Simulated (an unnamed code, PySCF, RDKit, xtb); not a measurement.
# Which structure has the formula CHClGeLi?, part 2 of 2

Given the formula CHClGeLi (odd number of electrons) and nothing else, which arrangement of the atoms is the most stable in the gas at 298.15 K, and what are its properties?

xtb, the unnamed code and PySCF; isolated molecules. The steps go on from the part before.

### Step 11. c859a at CCSD(T)/def2-SVP

input.yaml

```yaml
crystal:
  periodic: [false, false, false]
  atoms:
    - symbol: C
      position_ang: [1.274269, 1.533766, 2.026440]
    - symbol: Cl
      position_ang: [-0.215056, 1.503847, 0.914970]
    - symbol: Ge
      position_ang: [2.759652, 0.424123, 1.892382]
    - symbol: Li
      position_ang: [0.279699, -0.372158, 1.970906]
    - symbol: H
      position_ang: [1.132804, 2.410674, 2.671227]
basis:
  gaussian:
    orbitals: def2-SVP
magnetization:
  spin_polarized: true
  initial_magnetization: 1
correlation:
  method: ccsd_t
  frozen_orbitals: {Ge: 9, H: 0, Li: 0, Cl: 5, C: 1}
scf:
  omitted_lower_state_checks: [cluster_reference]
```

Launch:

```console
dft run input.yaml --threads 1 --pin off --max-ram 2610MiB --events-out events.jsonl --progress --plain --runs-dir runs
```

The log of the run, cut to the lines that bear on the results:

```text
Warning: RAYON_NUM_THREADS=1 ignored (pool sized by the plan → 1); use --threads N
Functional definition: HF
  name "HF"
[...]
800 factors; integrals over basis functions are off by at most 9.4e-4 eV
[...]
mean field -70213.12894232 eV, -2580.2848964620 hartree, gradient 2.5e-6 eV, S^2 1.067423; 7 other end points of the search recorded, 0 dependent functions left out
15 core orbitals not correlated: weight in the atoms' cores, before any rotation towards them, 1.000 or more for the frozen orbitals, at most 0.000 for the correlated occupied ones
reference -70213.12894232 eV, -2580.2848964620 hartree; 15, 14 occupied and 48, 49 virtual orbitals, 800 factors
second order -12.83398815 eV of doubles, -0.00000000 eV of singles
cycle   1  -12.92891210 eV  change   -9.5e-2 eV  update   1.1e-1
[...]
cycle  15  -13.61717641 eV  change    2.5e-6 eV  update   9.6e-6
perturbative correction -0.50077407 eV, -0.0184031075 hartree
Total energy: -70227.24689279 eV, -2580.8037215725 hartree
Checks for a lower state left out: cluster_reference
```

Wall time 23 s (1 thread of Arm Neoverse V1, shared host).

The reference is strongly spin-contaminated for c812a (⟨S²⟩ 1.05), c859a (⟨S²⟩ 1.07), c859a (⟨S²⟩ 1.08), so the correlated energies there are unreliable.

### Step 12. The ranking

Energies in kcal/mol from c812a; G adds the thermal terms to the CCSD(T)/def2-SVP + MP2/def2-TZVPP - MP2/def2-SVP energy.

```csv
label,SMILES,spin,PBE0-D3(BJ)/def2-SVP,HF/def2-SVP,MP2/def2-SVP,CCSD(T)/def2-SVP + MP2/def2-TZVPP - MP2/def2-SVP,G,share at equilibrium,T1
c812a,[Li]1[CH][Ge][Cl]1 ‡,doublet,0.0,0.0,0.0,0.0,0.0,100.0 %,0.037
c328a,[Li][CH][Ge][Cl],doublet,21.5,19.4,17.7,20.3,17.8,< 0.1 %,0.019
c859a,[Cl]1[Li]2[Ge][CH]12 ‡,doublet,17.2,25.2,14.5,17.0,18.1,< 0.1 %,0.036
```

‡ marks the bonded skeleton alone, with all bonds drawn single: no Lewis structure was assigned that passes a check against the bond lengths.

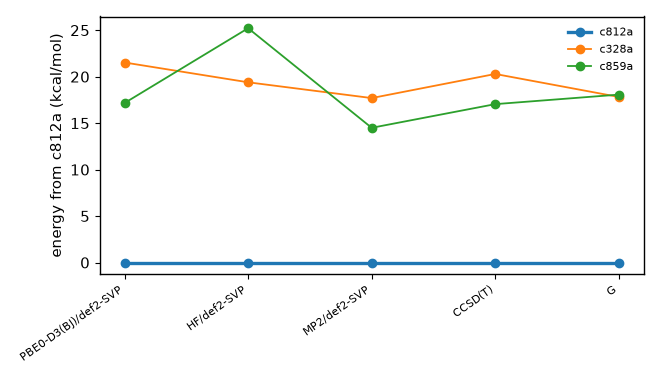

The finalists at each level, measured from c812a.

Lowest found: c812a, `[Li]1[CH][Ge][Cl]1` ‡, a doublet of point group C1. Bond lengths: C1–Ge3 1.828 Å, Cl2–Ge3 2.420 Å, C1–Li4 2.032 Å, Cl2–Li4 2.214 Å, C1–H5 1.099 Å. Angles: C1–Ge3–Cl2 95.6°, Ge3–C1–Li4 89.1°, Ge3–Cl2–Li4 71.5°, C1–Li4–Cl2 96.6°, Ge3–C1–H5 130.2°, Li4–C1–H5 139.1°.

```xyz
5

C    -1.2553    0.1709    0.5531
Cl   -2.5582   -2.1261   -1.2030
Ge   -0.5074   -1.3127   -0.2089
Li   -2.7970    0.0309   -0.7625
H    -0.8272    0.8983    1.2562
```

‡ marks the bonded skeleton alone, with all bonds drawn single: no Lewis structure was assigned that passes a check against the bond lengths.

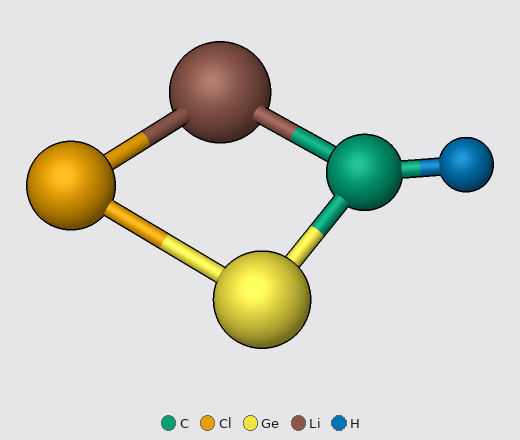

The lowest structure found, seen from a chosen angle (carbon teal, chlorine amber, germanium yellow, lithium brown, hydrogen blue).

### Step 13. Density, orbitals and dipole (PBE0/def2-TZVPD)

input.yaml

```yaml
crystal:
  periodic: [false, false, false]
  atoms:
    - symbol: C
      position_ang: [-1.255319, 0.170893, 0.553130]
    - symbol: Cl
      position_ang: [-2.558249, -2.126143, -1.203046]
    - symbol: Ge
      position_ang: [-0.507429, -1.312717, -0.208862]
    - symbol: Li
      position_ang: [-2.797015, 0.030885, -0.762502]
    - symbol: H
      position_ang: [-0.827243, 0.898325, 1.256245]
basis:
  gaussian: {orbitals: def2-TZVPD}
output: {forces: true, orbitals: {seedname: orbitals}}
hamiltonian: {xc: pbe0}
magnetization: {spin_polarized: true, initial_magnetization: 1}
```

Launch:

```console
dft run input.yaml --threads 1 --pin off --max-ram 2610MiB --events-out events.jsonl --progress --plain --runs-dir runs
```

The log of the run, cut to the lines that bear on the results:

```text
Warning: RAYON_NUM_THREADS=1 ignored (pool sized by the plan → 1); use --threads N
[... 2 set-up lines as earlier in the session ...]
[...]
1124 factors; their error is unknown
[...]
mean field -70286.24194900 eV, -2582.9717498997 hartree, gradient 1.4e-5 eV, S^2 0.770892; 4 other end points of the search recorded, 0 dependent functions left out
[...]
reference -70286.24199826 eV, -2582.9717517101 hartree; 30, 29 occupied and 133, 134 virtual orbitals, 1124 factors
Total energy: -70286.24199826 eV, -2582.9717517101 hartree
Atom 0 at    -1.255319     0.170893     0.553130 Å, force     0.154407     0.163485     0.204526 eV/Å
Atom 1 at    -2.558249    -2.126143    -1.203046 Å, force     0.100960     0.029143     0.032041 eV/Å
Atom 2 at    -0.507429    -1.312717    -0.208862 Å, force    -0.165451     0.030026    -0.026763 eV/Å
Atom 3 at    -2.797015     0.030885    -0.762502 Å, force     0.036716    -0.013774     0.018783 eV/Å
Atom 4 at    -0.827243     0.898325     1.256245 Å, force    -0.126631    -0.208880    -0.228587 eV/Å
Dipole moment:    -0.386043     0.548187    -0.075789 e Å
```

Run time: 26 s. Hardware: 1 thread of Arm Neoverse V1, shared host; peak memory 0.49 GiB.

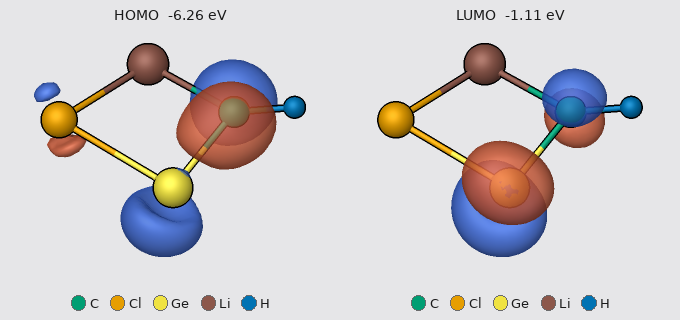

Frontier orbitals of this run (spin up), surfaces at ±0.2 Å^-3/2.

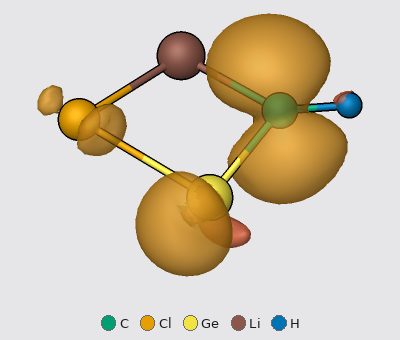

Spin density, surfaces at ±0.03 e/Å³.

### Step 14. Frequencies after a tight-binding relaxation (GFN2-xTB)

start.xyz

```xyz
5
c812a
C     -1.255319     0.170893     0.553130
Cl    -2.558249    -2.126143    -1.203046
Ge    -0.507429    -1.312717    -0.208862
Li    -2.797015     0.030885    -0.762502
H     -0.827243     0.898325     1.256245
```

Launch:

```console
xtb start.xyz --gfn 2 --ohess tight --uhf 1
```

The log of the run, cut to the lines that bear on the results:

```text
* xtb version 6.7.1
[...]
          :  # basis functions                  29          :
[...]
          :  # electrons                        17          :
[...]
          :  Hamiltonian                  GFN2-xTB          :
[...]
          :  net charge                          0          :
          :  unpaired electrons                  1          :
[...]
   *** convergence criteria satisfied after 17 iterations ***
[...]
   *** GEOMETRY OPTIMIZATION CONVERGED AFTER 12 ITERATIONS ***
[...]
   *** convergence criteria satisfied after 3 iterations ***
[...]
         ::                     SUMMARY                     ::
         :::::::::::::::::::::::::::::::::::::::::::::::::::::
         :: total energy              -9.368394687476 Eh    ::
         :: gradient norm              0.000608952241 Eh/a0 ::
         :: HOMO-LUMO gap              2.899252279107 eV    ::
         ::.................................................::
         :: SCC energy                -9.403882662692 Eh    ::
         :: -> isotropic ES            0.023652665906 Eh    ::
         :: -> anisotropic ES          0.000607272477 Eh    ::
         :: -> anisotropic XC          0.002682734684 Eh    ::
         :: -> dispersion             -0.003242508807 Eh    ::
         :: repulsion energy           0.035487975217 Eh    ::
         :: add. restraining           0.000000000000 Eh    ::
         :: total charge              -0.000000000000 e     ::
         :::::::::::::::::::::::::::::::::::::::::::::::::::::
[...]
         9        1.0731           -0.3104271              -8.4472 (HOMO)
        10                         -0.2038816              -5.5479 (LUMO)
[...]
     #   Z          covCN         q      C6AA      α(0)
     1   6          2.583    -0.336    37.585    10.024
     2  17          1.474    -0.403   112.326    16.215
     3  32          2.194     0.223   243.617    32.215
     4   3          1.967     0.505    34.073    17.655
     5   1          0.924     0.011     2.868     2.648
[...]
          | TOTAL ENERGY               -9.368394687476 Eh   |
          | TOTAL ENTHALPY             -9.347976080674 Eh   |
          | TOTAL FREE ENERGY          -9.385070321214 Eh   |
          | GRADIENT NORM               0.000608958922 Eh/α |
[...]
```

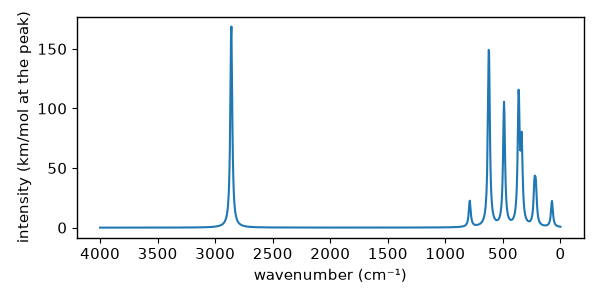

Harmonic infrared spectrum, unscaled, lines broadened by 10 cm⁻¹.

### Step 15. Electronic excitations (TD-CAM-B3LYP/def2-SVPD)

job.py

```python
from pyscf import gto, dft, tdscf

mol = gto.Mole()
mol.atom = '''
C       -1.255319       0.170893       0.553130
Cl      -2.558249      -2.126143      -1.203046
Ge      -0.507429      -1.312717      -0.208862
Li      -2.797015       0.030885      -0.762502
H       -0.827243       0.898325       1.256245
'''
mol.basis = 'def2-svpd'
mol.charge = 0
mol.spin = 1
mol.verbose = 3
mol.max_memory = 1860
mol.build()

mf = dft.UKS(mol, xc='cam-b3lyp')
mf = mf.density_fit(auxbasis='def2-universal-jkfit')
mf.max_cycle = 100
mf.grids.level = 2
mf.kernel()
if not mf.converged:
    mf = mf.newton().run(mf.mo_coeff, mf.mo_occ)

etot = mf.e_tot
print('E(%s) = %.9f' % ('CAM-B3LYP', etot))

td = tdscf.TDA(mf)
td.nstates = 5
td.kernel()
td.analyze()
roots = td.e * 27.211386
osc = td.oscillator_strength()
print('state   eV      nm      f')
for i, (w, f) in enumerate(zip(roots, osc), 1):
    print('%3d %9.4f %8.1f %9.5f' % (i, w, 1239.842 / w, f))
```

Launch:

```console
OMP_NUM_THREADS=1 python job.py
```

The log of the run:

```text
WARN: HOMO -0.225693445215684 >= LUMO -0.225693445215684

converged SCF energy = -2583.09068124324  <S^2> = 0.77078331  2S+1 = 2.0206764
E(CAM-B3LYP) = -2583.090681243
```

The run was cut off at its time limit.

### Step 16. The cation at the same geometry (PBE0/def2-TZVPD)

Edit input.yaml of step 13 so:

```diff
@@ -15,4 +15,3 @@
   gaussian: {orbitals: def2-TZVPD}
-output: {forces: true, orbitals: {seedname: orbitals}}
-hamiltonian: {xc: pbe0}
-magnetization: {spin_polarized: true, initial_magnetization: 1}
+total_charge: 1
+hamiltonian: {xc: {name: PBE0}}
```

Launch:

```console
dft run input.yaml --threads 1 --pin off --max-ram 2610MiB --events-out events.jsonl --progress --plain --runs-dir runs
```

The log of the run:

```text
Warning: RAYON_NUM_THREADS=1 ignored (pool sized by the plan → 1); use --threads N
[... 2 set-up lines as earlier in the session ...]
  parameter a = 0.25
  parameter kappa = 0.804
  parameter beta = 0.06672455060314922
  exchange = (1 - a)*pbe_x(kappa = kappa, mu = beta*pi^2/3) + a*exact_x
  correlation = pbe_c(beta = beta)
1124 factors; their error is unknown
mean field evaluation 1: about -70253.3480 eV, gradient 9.2e1 eV
mean field evaluation 2: about -70117.1006 eV, gradient 1.7e2 eV
mean field evaluation 4: about -70273.8869 eV, gradient 3.5e1 eV
mean field evaluation 8: about -70277.4479 eV, gradient 8.3e-1 eV
mean field evaluation 16: about -70277.7159 eV, gradient 2.8e-3 eV
mean field -70277.71592811 eV, -2582.6584244115 hartree, gradient 2.3e-5 eV, S^2 0.000000; 2 other end points of the search recorded, 0 dependent functions left out
reference -70277.71596993 eV, -2582.6584259482 hartree; 29, 29 occupied and 134, 134 virtual orbitals, 1124 factors
Total energy: -70277.71596993 eV, -2582.6584259482 hartree
```

Wall time 9.9 s (1 thread of Arm Neoverse V1, shared host).

Difference from the parent: 8.53 eV. Only this spin of the product was run; a higher spin can lie lower.

### Step 17. The anion at the same geometry (PBE0/def2-TZVPD)

input.yaml

```yaml
crystal:
  periodic: [false, false, false]
  atoms:
    - {symbol: C, position_ang: [-1.255319, 0.170893, 0.553130]}
    - {symbol: Cl, position_ang: [-2.558249, -2.126143, -1.203046]}
    - {symbol: Ge, position_ang: [-0.507429, -1.312717, -0.208862]}
    - {symbol: Li, position_ang: [-2.797015, 0.030885, -0.762502]}
    - {symbol: H, position_ang: [-0.827243, 0.898325, 1.256245]}
basis:
  gaussian: {orbitals: def2-TZVPD}
scf: {lower_state_search: off}
total_charge: -1
hamiltonian: {xc: {name: PBE0}}
```

Launch:

```console
dft run input.yaml --threads 1 --pin off --max-ram 2610MiB --events-out events.jsonl --progress --plain --runs-dir runs
```

The log of the run, cut to the lines that bear on the results:

```text
Warning: RAYON_NUM_THREADS=1 ignored (pool sized by the plan → 1); use --threads N
[... 2 set-up lines as earlier in the session ...]
[...]
1124 factors; their error is unknown
[...]
mean field -70287.77666714 eV, -2583.0281497512 hartree, gradient 3.6e-6 eV, S^2 0.000000; 0 other end points of the search recorded, 0 dependent functions left out
reference -70287.77670432 eV, -2583.0281511175 hartree; 30, 30 occupied and 133, 133 virtual orbitals, 1124 factors
Total energy: -70287.77670432 eV, -2583.0281511175 hartree
Checks for a lower state left out: stability, starts, cluster_reference, orbital_swaps, neighbouring_geometries, increment
```

Wall time 5.1 s (1 thread of Arm Neoverse V1, shared host).

Parent less the species with the added electron: 1.53 eV.

### Step 18. The quartet at the same geometry (PBE0/def2-TZVPD)

Edit input.yaml of step 17 so:

```diff
@@ -9,5 +9,8 @@
 basis:
-  gaussian: {orbitals: def2-TZVPD}
-scf: {lower_state_search: off}
-total_charge: -1
-hamiltonian: {xc: {name: PBE0}}
+  gaussian:
+    orbitals: def2-TZVPD
+magnetization:
+  spin_polarized: true
+  initial_magnetization: 3
+hamiltonian:
+  xc: {name: PBE0}
```

Launch:

```console
dft run input.yaml --threads 1 --pin off --max-ram 2610MiB --events-out events.jsonl --progress --plain --runs-dir runs
```

The log of the run, cut to the lines that bear on the results:

```text
Warning: RAYON_NUM_THREADS=1 ignored (pool sized by the plan → 1); use --threads N
[... 7 set-up lines as earlier in the session ...]
1124 factors; their error is unknown
mean field evaluation 1: about -70275.3230 eV, gradient 3.9e1 eV
mean field evaluation 2: about -70243.0762 eV, gradient 6.7e1 eV
mean field evaluation 4: about -70283.4563 eV, gradient 6.6e0 eV
mean field evaluation 8: about -70283.6957 eV, gradient 2.5e-1 eV
mean field evaluation 16: about -70283.9551 eV, gradient 7.8e-4 eV
mean field -70283.95510450 eV, -2582.8877099145 hartree, gradient 7.2e-5 eV, S^2 3.766360; 2 other end points of the search recorded, 0 dependent functions left out
reference -70283.95515804 eV, -2582.8877118821 hartree; 31, 28 occupied and 132, 135 virtual orbitals, 1124 factors
Total energy: -70283.95515804 eV, -2582.8877118821 hartree
```

Wall time 14 s (1 thread of Arm Neoverse V1, shared host); peak memory 0.48 GiB.

It lies 2.29 eV above the doublet.

### Step 19. Stability of the SCF solution (PBE0/def2-SVP)

job.py

```python
from pyscf import gto, dft

mol = gto.Mole()
mol.atom = '''
C     -1.255319     0.170893     0.553130
Cl    -2.558249    -2.126143    -1.203046
Ge    -0.507429    -1.312717    -0.208862
Li    -2.797015     0.030885    -0.762502
H     -0.827243     0.898325     1.256245
'''
mol.charge = 0
mol.max_memory = 1860
mol.basis = 'def2-svp'
mol.spin = 1
mol.verbose = 3
mol.build()

mf = dft.UKS(mol)
mf.xc = 'pbe0'
mf = mf.density_fit(auxbasis='def2-universal-jkfit')
mf.grids.level = 3
mf.max_cycle = 100
mf.kernel()
if not mf.converged:
    mf = mf.newton().run(mf.mo_coeff, mf.mo_occ)

etot = mf.e_tot
print('E = %.10f Eh' % etot)
mo_i, mo_e, stable_i, stable_e = mf.stability(internal=True, external=True, return_status=True)
print('stable: internal', stable_i, 'external', stable_e)
```

Launch:

```console
OMP_NUM_THREADS=1 python job.py
```

The log of the run:

```text
WARN: HOMO -0.232953282405529 >= LUMO -0.232953282405528

converged SCF energy = -2582.5041744583  <S^2> = 0.7717959  2S+1 = 2.0216784
E = -2582.5041744583 Eh
<class 'pyscf.df.df_jk.DFUKS'> wavefunction is stable in the internal stability analysis
<class 'pyscf.df.df_jk.DFUKS'> wavefunction is stable in the real -> complex stability analysis
<class 'pyscf.df.df_jk.DFUKS'> wavefunction has an UHF/UKS -> GHF/GKS instability
stable: internal True external False
```

The stability test raises a flag; for an open shell a flag towards a general spinor solution can be the free rotation of the spin.

### Step 20. Summary of results

This closing draws on all 2 parts.

```
                                                       quantity                                                                    value
                                         lowest structure found                                        [Li]1[CH][Ge][Cl]1 ‡, doublet, C1
                                                  next finalist                     [Li][CH][Ge][Cl], doublet, 17.8 kcal/mol higher in G
                      share at equilibrium, among the finalists                                                                  100.0 %
                                                         funnel  27 starts, 10 minima at GFN2-xTB, 6 screening runs, 4 relaxed, 3 ranked
harmonic wavenumbers, lowest and highest (PBE0-D3(BJ)/def2-SVP)                                                        135 and 3198 cm⁻¹
                            rotational constants, same geometry                                             0.2652, 0.1033, 0.07568 cm⁻¹
                                dipole moment (PBE0/def2-TZVPD)                                                                   3.24 D
           HOMO energy (highest over α and β) (PBE0/def2-TZVPD)                                                                 -5.96 eV
            LUMO energy (lowest over α and β) (PBE0/def2-TZVPD)                                                                 -3.09 eV
             vertical ionisation energy (to the singlet cation)                                                                  8.53 eV
                                     vertical electron affinity                                                                  1.53 eV
                                  vertical quartet less doublet                                                                 +2.29 eV
```

In words: The lowest structure found is `[Li]1[CH][Ge][Cl]1` ‡. The next finalist is drawn with the same bonds, or is the same ion pair with the metal elsewhere. PBE0-D3(BJ)/def2-SVP, HF/def2-SVP and MP2/def2-SVP already put its bonding pattern lowest among the structures in one piece. The stability test raises a flag; for an open shell a flag towards a general spinor solution can be the free rotation of the spin. The search is not exhaustive (a finite list of starts, one conformer a finalist), so a lower isomer can't be ruled out.

‡ marks the bonded skeleton alone, with all bonds drawn single: no Lewis structure was assigned that passes a check against the bond lengths.
